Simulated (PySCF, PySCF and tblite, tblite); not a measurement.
**C₆H₁₁FO: conformers and averaged spectra**

Which conformers does C₆H₁₁FO (`F[C@@H]1CCCCCO1`) populate, and what do their averaged NMR parameters look like?

Programs: PySCF 2.14.0 with density-fitted response routines of our own, and tblite 0.8.0. All values are computed, except where a source is named. Atoms count from 0 throughout.

### 1 The molecule as given

19 atoms, charge 0, multiplicity 1; geometry from: MMFF94s geometry.

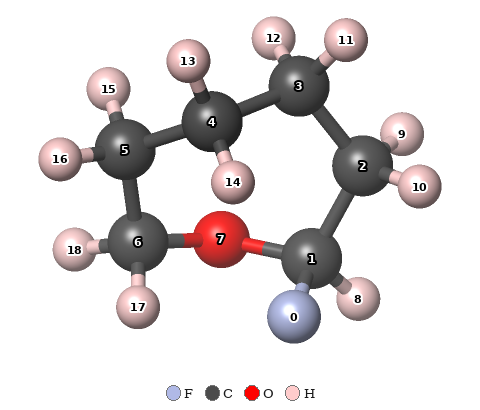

The starting geometry (fluorine light blue, carbon dark grey, oxygen red, hydrogen pink), atoms numbered.

### 2 GFN2-xTB relaxation, conformer 1

The job: settings as JSON, then the geometry in Å.

```
{"job": {"xc": "GFN2-xTB", "basis": "xTB", "kind": "relax"}, "charge": 0, "multiplicity": 1}
F     -1.158000     1.368400     1.088300
C     -1.258600     1.095300    -0.247600
C     -1.609900    -0.375800    -0.421200
C     -0.476000    -1.371300    -0.320500
C      0.606400    -1.034500     0.713100
C      1.624400    -0.036100     0.158800
C      1.108700     1.384500    -0.046100
O     -0.031400     1.449300    -0.878200
H     -2.044600     1.717300    -0.646000
H     -2.074100    -0.504400    -1.411800
H     -2.395400    -0.631500     0.307700
H     -0.913800    -2.355100    -0.048900
H     -0.022500    -1.514000    -1.289900
H      1.152300    -1.957400     0.944700
H      0.166400    -0.666700     1.646200
H      2.008900    -0.412000    -0.783200
H      2.486700     0.008700     0.848700
H      0.928900     1.879800     0.914400
H      1.891800     1.964700    -0.536100
```

On the command line:

```
OMP_NUM_THREADS=1 python ens_run.py task.json out
```

The driver reads the study from task.json and runs its stages one after another.

The log of the run:

```text
step      E/eV     max force
  0    -741.86314    1.696
  1    -741.93261    0.379
  2    -741.94485    0.294
  3    -741.96155    0.345
  4    -741.96948    0.286
  5    -741.97490    0.157
  6    -741.97849    0.167
  7    -741.98168    0.159
  8    -741.98435    0.128
  9    -741.98638    0.096
 10    -741.98803    0.132
 11    -741.98972    0.148
 12    -741.99154    0.120
 13    -741.99324    0.080
 14    -741.99453    0.072
 15    -741.99552    0.079
 16    -741.99643    0.065
 17    -741.99729    0.070
 18    -741.99805    0.067
 19    -741.99881    0.090
 20    -741.99977    0.108
 21    -742.00107    0.098
 22    -742.00255    0.100
 23    -742.00378    0.066
 24    -742.00459    0.061
 25    -742.00523    0.059
 26    -742.00584    0.055
 27    -742.00640    0.051
 28    -742.00688    0.055
 29    -742.00727    0.052
 30    -742.00765    0.049
 31    -742.00809    0.052
 32    -742.00865    0.064
 33    -742.00933    0.071
 34    -742.01012    0.076
 35    -742.01105    0.067
 36    -742.01219    0.104
 37    -742.01348    0.115
 38    -742.01486    0.125
 39    -742.01638    0.110
 40    -742.01839    0.094
 41    -742.02146    0.121
 42    -742.02578    0.147
 43    -742.03000    0.194
 44    -742.03067    0.318
 45    -742.03151    0.371
 46    -742.04163    0.160
 47    -742.04498    0.154
 48    -742.05228    0.268
 49    -742.05612    0.180
 50    -742.06294    0.180
 51    -742.07033    0.233
 52    -742.07557    0.229
 53    -742.08182    0.180
 54    -742.08947    0.324
 55    -742.09679    0.216
 56    -742.10114    0.185
 57    -742.10651    0.196
 58    -742.10942    0.246
 59    -742.11357    0.130
 60    -742.11807    0.140
 61    -742.12157    0.130
 62    -742.12511    0.107
 63    -742.12737    0.102
 64    -742.12899    0.107
 65    -742.13006    0.196
 66    -742.13220    0.101
 67    -742.13403    0.079
 68    -742.13588    0.095
 69    -742.13784    0.090
 70    -742.13979    0.091
 71    -742.14145    0.074
 72    -742.14276    0.088
 73    -742.14377    0.081
 74    -742.14456    0.068
 75    -742.14523    0.058
 76    -742.14584    0.055
 77    -742.14648    0.056
 78    -742.14723    0.053
 79    -742.14805    0.060
 80    -742.14886    0.051
 81    -742.14969    0.056
 82    -742.15051    0.066
 83    -742.15123    0.060
 84    -742.15179    0.044
 85    -742.15218    0.034
 86    -742.15218    0.034
 87    -742.15233    0.031
 88    -742.15262    0.024
 89    -742.15269    0.022
 90    -742.15282    0.024
 91    -742.15287    0.020
 92    -742.15292    0.014
 93    -742.15294    0.013
 94    -742.15296    0.012
 95    -742.15299    0.015
 96    -742.15303    0.016
 97    -742.15307    0.014
 98    -742.15311    0.016
 99    -742.15314    0.014
100    -742.15316    0.012
101    -742.15319    0.011
102    -742.15320    0.010
103    -742.15322    0.010
104    -742.15324    0.012
105    -742.15326    0.012
106    -742.15328    0.010
107    -742.15330    0.009
108    -742.15331    0.010
109    -742.15333    0.010
110    -742.15334    0.012
111    -742.15336    0.008
112    -742.15336    0.006
113    -742.15337    0.005
114    -742.15337    0.005
115    -742.15338    0.005
116    -742.15338    0.004
117    -742.15338    0.004
```

Wall time 1 s (1 thread of Arm Neoverse N1, shared host).

The energy fell by 0.290 eV, and the atoms moved 0.71 Å (root mean square).

GFN2-xTB relaxation, conformer 2:

The job: settings as JSON, then the geometry in Å.

```
{"job": {"xc": "GFN2-xTB", "basis": "xTB", "kind": "relax"}, "charge": 0, "multiplicity": 1}
F      2.404900     0.499200    -1.375000
C      1.634500     0.705000    -0.267800
C      1.329200    -0.672600     0.335000
C      0.157800    -1.377300    -0.363700
C     -1.203700    -0.943800     0.190000
C     -1.599900     0.494400    -0.156400
C     -0.549500     1.539500     0.222700
O      0.540600     1.479500    -0.680800
H      2.251300     1.283700     0.440600
H      1.098800    -0.571600     1.406500
H      2.215600    -1.294300     0.249100
H      0.203200    -1.260800    -1.441100
H      0.252400    -2.458300    -0.148400
H     -1.219400    -1.075600     1.269000
H     -1.975800    -1.602600    -0.219000
H     -2.537700     0.726100     0.373500
H     -1.789900     0.561100    -1.228200
H     -0.998900     2.524200     0.111800
H     -0.223100     1.453400     1.274700
```

The log of the run:

```text
step      E/eV     max force
  0    -741.89584    0.855
  1    -741.92035    0.254
  2    -741.92978    0.220
  3    -741.94033    0.181
  4    -741.94408    0.144
  5    -741.94751    0.101
  6    -741.94944    0.086
  7    -741.95069    0.092
  8    -741.95150    0.070
  9    -741.95238    0.080
 10    -741.95335    0.083
 11    -741.95436    0.073
 12    -741.95529    0.090
 13    -741.95620    0.084
 14    -741.95710    0.074
 15    -741.95790    0.053
 16    -741.95849    0.053
 17    -741.95892    0.046
 18    -741.95928    0.045
 19    -741.95965    0.044
 20    -741.96001    0.045
 21    -741.96034    0.052
 22    -741.96065    0.047
 23    -741.96096    0.046
 24    -741.96125    0.036
 25    -741.96125    0.036
 26    -741.96138    0.028
 27    -741.96155    0.020
 28    -741.96160    0.022
 29    -741.96174    0.020
 30    -741.96180    0.018
 31    -741.96188    0.021
 32    -741.96196    0.021
 33    -741.96205    0.021
 34    -741.96215    0.026
 35    -741.96226    0.031
 36    -741.96240    0.032
 37    -741.96254    0.028
 38    -741.96269    0.027
 39    -741.96285    0.028
 40    -741.96305    0.035
 41    -741.96326    0.036
 42    -741.96347    0.040
 43    -741.96370    0.043
 44    -741.96402    0.060
 45    -741.96456    0.086
 46    -741.96543    0.098
 47    -741.96666    0.136
 48    -741.96838    0.158
 49    -741.97067    0.192
 50    -741.97266    0.254
 51    -741.96893    0.415
 52    -741.97912    0.148
 53    -741.98272    0.119
 54    -741.98752    0.580
 55    -741.99679    0.135
 56    -742.00226    0.178
 57    -742.00014    0.714
 58    -742.01419    0.180
 59    -742.01997    0.180
 60    -742.03024    0.615
 61    -742.04121    0.191
 62    -742.04730    0.195
 63    -742.05684    0.258
 64    -742.06192    0.193
 65    -742.06890    0.129
 66    -742.07183    0.106
 67    -742.07413    0.118
 68    -742.07647    0.101
 69    -742.07872    0.082
 70    -742.08050    0.096
 71    -742.08161    0.093
 72    -742.08299    0.073
 73    -742.08417    0.064
 74    -742.08523    0.060
 75    -742.08614    0.060
 76    -742.08707    0.058
 77    -742.08794    0.053
 78    -742.08861    0.059
 79    -742.08910    0.042
 80    -742.08948    0.042
 81    -742.08980    0.033
 82    -742.09001    0.028
 83    -742.09015    0.024
 84    -742.09025    0.025
 85    -742.09036    0.021
 86    -742.09046    0.023
 87    -742.09055    0.023
 88    -742.09063    0.018
 89    -742.09071    0.017
 90    -742.09078    0.019
 91    -742.09084    0.018
 92    -742.09089    0.022
 93    -742.09094    0.021
 94    -742.09098    0.011
 95    -742.09100    0.009
 96    -742.09101    0.008
 97    -742.09103    0.008
 98    -742.09104    0.010
 99    -742.09106    0.009
100    -742.09108    0.010
101    -742.09109    0.010
102    -742.09111    0.009
103    -742.09113    0.012
104    -742.09115    0.011
105    -742.09117    0.010
106    -742.09118    0.008
107    -742.09119    0.006
108    -742.09120    0.006
109    -742.09121    0.004
```

Wall time 0.96 s (1 thread of Arm Neoverse N1, shared host).

Gain 0.195 eV; displacement 0.48 Å root mean square.

### 3 GFN2-xTB relaxation, conformer 3

The job: settings as JSON, then the geometry in Å.

```
{"job": {"xc": "GFN2-xTB", "basis": "xTB", "kind": "relax"}, "charge": 0, "multiplicity": 1}
F      2.115700    -0.212500    -1.144000
C      1.736800    -0.370200     0.144700
C      0.623800    -1.400300     0.261200
C     -0.560200    -1.095900    -0.680800
C     -1.540600    -0.049700    -0.161300
C     -0.953800     1.160800     0.549400
C      0.409300     1.612800     0.028600
O      1.454500     0.906200     0.699500
H      2.622000    -0.757800     0.691600
H      0.260700    -1.480400     1.297400
H      1.022300    -2.373100    -0.034500
H     -0.189400    -0.815700    -1.660000
H     -1.127800    -2.030400    -0.821400
H     -2.259400    -0.524500     0.502500
H     -2.128900     0.310900    -1.026200
H     -0.873000     0.931300     1.634100
H     -1.663000     1.990900     0.462500
H      0.495400     1.540800    -1.057900
H      0.545900     2.666000     0.307000
```

The log of the run:

```text
step      E/eV     max force
  0    -741.94359    1.711
  1    -742.02069    0.448
  2    -742.03581    0.253
  3    -742.04656    0.317
  4    -742.05501    0.305
  5    -742.05947    0.177
  6    -742.06234    0.118
  7    -742.06412    0.111
  8    -742.06555    0.107
  9    -742.06651    0.089
 10    -742.06740    0.085
 11    -742.06841    0.100
 12    -742.06964    0.108
 13    -742.07110    0.101
 14    -742.07264    0.093
 15    -742.07400    0.122
 16    -742.07503    0.093
 17    -742.07580    0.062
 18    -742.07648    0.056
 19    -742.07717    0.101
 20    -742.07786    0.112
 21    -742.07851    0.084
 22    -742.07908    0.050
 23    -742.07960    0.066
 24    -742.08008    0.065
 25    -742.08048    0.050
 26    -742.08077    0.041
 27    -742.08097    0.033
 28    -742.08097    0.033
 29    -742.08105    0.027
 30    -742.08122    0.030
 31    -742.08127    0.031
 32    -742.08140    0.025
 33    -742.08147    0.018
 34    -742.08152    0.022
 35    -742.08156    0.018
 36    -742.08160    0.014
 37    -742.08163    0.016
 38    -742.08167    0.018
 39    -742.08170    0.018
 40    -742.08173    0.013
 41    -742.08176    0.013
 42    -742.08178    0.014
 43    -742.08180    0.013
 44    -742.08181    0.011
 45    -742.08182    0.010
 46    -742.08183    0.008
 47    -742.08184    0.008
 48    -742.08185    0.008
 49    -742.08186    0.009
 50    -742.08186    0.009
 51    -742.08187    0.007
 52    -742.08188    0.007
 53    -742.08188    0.008
 54    -742.08189    0.011
 55    -742.08190    0.009
 56    -742.08190    0.007
 57    -742.08191    0.005
 58    -742.08191    0.005
 59    -742.08191    0.005
 60    -742.08191    0.005
 61    -742.08192    0.005
 62    -742.08192    0.004
```

It took 0.53 s on 1 thread of Arm Neoverse N1, shared host.

The energy fell by 0.138 eV, and the atoms moved 0.08 Å (root mean square).

GFN2-xTB relaxation, conformer 4:

The job: settings as JSON, then the geometry in Å.

```
{"job": {"xc": "GFN2-xTB", "basis": "xTB", "kind": "relax"}, "charge": 0, "multiplicity": 1}
F      0.487200    -0.975500     1.746000
C      1.024800    -1.182700     0.517600
C      1.696600     0.074000     0.003000
C      0.781300     1.315300    -0.040500
C     -0.559600     1.109600    -0.732500
C     -1.525000     0.234900     0.055300
C     -1.287400    -1.263800    -0.086800
O      0.049100    -1.652600    -0.373800
H      1.788000    -1.977100     0.633600
H      2.051500    -0.109900    -1.012300
H      2.552500     0.313400     0.623900
H      0.602300     1.649900     0.996200
H      1.321500     2.118000    -0.525100
H     -0.408400     0.714500    -1.754200
H     -1.022900     2.109100    -0.851300
H     -2.554500     0.452000    -0.234500
H     -1.467000     0.514800     1.121900
H     -1.637600    -1.800700     0.812400
H     -1.902400    -1.634000    -0.906200
```

The log of the run:

```text
step      E/eV     max force
  0    -741.92317    0.986
  1    -741.96519    0.419
  2    -741.97578    0.345
  3    -741.98908    0.223
  4    -741.99451    0.210
  5    -741.99862    0.135
  6    -742.00073    0.131
  7    -742.00275    0.111
  8    -742.00455    0.113
  9    -742.00609    0.089
 10    -742.00745    0.109
 11    -742.00906    0.134
 12    -742.01116    0.117
 13    -742.01343    0.115
 14    -742.01517    0.093
 15    -742.01624    0.085
 16    -742.01701    0.081
 17    -742.01763    0.063
 18    -742.01801    0.044
 19    -742.01821    0.035
 20    -742.01821    0.035
 21    -742.01830    0.027
 22    -742.01852    0.029
 23    -742.01858    0.028
 24    -742.01877    0.023
 25    -742.01889    0.023
 26    -742.01903    0.027
 27    -742.01912    0.026
 28    -742.01921    0.022
 29    -742.01931    0.026
 30    -742.01941    0.025
 31    -742.01951    0.023
 32    -742.01957    0.022
 33    -742.01963    0.019
 34    -742.01968    0.016
 35    -742.01973    0.019
 36    -742.01979    0.022
 37    -742.01985    0.023
 38    -742.01992    0.020
 39    -742.01999    0.021
 40    -742.02007    0.022
 41    -742.02013    0.019
 42    -742.02020    0.023
 43    -742.02027    0.020
 44    -742.02035    0.021
 45    -742.02043    0.027
 46    -742.02051    0.027
 47    -742.02059    0.020
 48    -742.02066    0.019
 49    -742.02072    0.018
 50    -742.02078    0.020
 51    -742.02084    0.021
 52    -742.02091    0.019
 53    -742.02097    0.018
 54    -742.02102    0.015
 55    -742.02108    0.019
 56    -742.02113    0.017
 57    -742.02117    0.011
 58    -742.02120    0.009
 59    -742.02121    0.009
 60    -742.02123    0.009
 61    -742.02124    0.010
 62    -742.02125    0.010
 63    -742.02127    0.008
 64    -742.02128    0.008
 65    -742.02129    0.005
 66    -742.02129    0.005
 67    -742.02129    0.004
 68    -742.02130    0.004
 69    -742.02130    0.004
```

It took 0.59 s on 1 thread of Arm Neoverse N1, shared host.

Gain 0.098 eV; displacement 0.09 Å root mean square.

### 4 GFN2-xTB relaxation, conformer 5

The job: settings as JSON, then the geometry in Å.

```
{"job": {"xc": "GFN2-xTB", "basis": "xTB", "kind": "relax"}, "charge": 0, "multiplicity": 1}
F      0.815300     2.120700    -0.837200
C      0.863200     1.504300     0.359700
C      1.629400     0.181200     0.232900
C      0.896400    -0.886000    -0.587400
C     -0.325700    -1.450300     0.155300
C     -1.597400    -0.608300     0.018500
C     -1.394900     0.902200    -0.067000
O     -0.443200     1.371700     0.891200
H      1.426500     2.156600     1.045700
H      1.830900    -0.213200     1.233700
H      2.580200     0.386000    -0.255300
H      0.627000    -0.528400    -1.574300
H      1.598200    -1.718400    -0.719700
H     -0.083300    -1.588900     1.207600
H     -0.548900    -2.442000    -0.238800
H     -2.230000    -0.834900     0.899000
H     -2.158300    -0.927100    -0.857600
H     -1.144100     1.195800    -1.085700
H     -2.351200     1.388300     0.172200
```

The log of the run:

```text
step      E/eV     max force
  0    -741.91966    1.536
  1    -741.97950    0.507
  2    -741.99326    0.278
  3    -742.00352    0.339
  4    -742.01143    0.313
  5    -742.01590    0.163
  6    -742.01852    0.125
  7    -742.02010    0.107
  8    -742.02130    0.100
  9    -742.02221    0.069
 10    -742.02303    0.094
 11    -742.02374    0.090
 12    -742.02433    0.054
 13    -742.02485    0.052
 14    -742.02536    0.071
 15    -742.02589    0.085
 16    -742.02643    0.062
 17    -742.02696    0.055
 18    -742.02745    0.052
 19    -742.02786    0.074
 20    -742.02820    0.063
 21    -742.02853    0.041
 22    -742.02893    0.066
 23    -742.02942    0.084
 24    -742.02984    0.063
 25    -742.03011    0.033
 26    -742.03011    0.033
 27    -742.03021    0.029
 28    -742.03049    0.037
 29    -742.03057    0.036
 30    -742.03077    0.023
 31    -742.03088    0.031
 32    -742.03101    0.027
 33    -742.03110    0.024
 34    -742.03119    0.026
 35    -742.03127    0.022
 36    -742.03134    0.020
 37    -742.03141    0.018
 38    -742.03149    0.022
 39    -742.03157    0.027
 40    -742.03166    0.028
 41    -742.03175    0.026
 42    -742.03184    0.021
 43    -742.03192    0.019
 44    -742.03200    0.025
 45    -742.03210    0.024
 46    -742.03219    0.019
 47    -742.03228    0.020
 48    -742.03235    0.020
 49    -742.03242    0.018
 50    -742.03249    0.017
 51    -742.03254    0.017
 52    -742.03259    0.015
 53    -742.03262    0.013
 54    -742.03265    0.010
 55    -742.03266    0.008
 56    -742.03267    0.006
 57    -742.03267    0.006
 58    -742.03268    0.006
 59    -742.03269    0.007
 60    -742.03270    0.008
 61    -742.03271    0.007
 62    -742.03272    0.008
 63    -742.03273    0.008
 64    -742.03274    0.010
 65    -742.03276    0.011
 66    -742.03277    0.009
 67    -742.03278    0.007
 68    -742.03279    0.007
 69    -742.03280    0.008
 70    -742.03281    0.006
 71    -742.03281    0.007
 72    -742.03282    0.006
 73    -742.03282    0.005
 74    -742.03283    0.006
 75    -742.03283    0.007
 76    -742.03284    0.007
 77    -742.03285    0.008
 78    -742.03286    0.009
 79    -742.03287    0.010
 80    -742.03288    0.010
 81    -742.03290    0.009
 82    -742.03292    0.011
 83    -742.03294    0.013
 84    -742.03296    0.011
 85    -742.03297    0.009
 86    -742.03298    0.007
 87    -742.03298    0.007
 88    -742.03299    0.005
 89    -742.03299    0.005
 90    -742.03299    0.004
 91    -742.03300    0.003
```

It took 0.76 s on 1 thread of Arm Neoverse N1, shared host.

Gain 0.113 eV; displacement 0.08 Å root mean square.

[end of part 1 of 3]
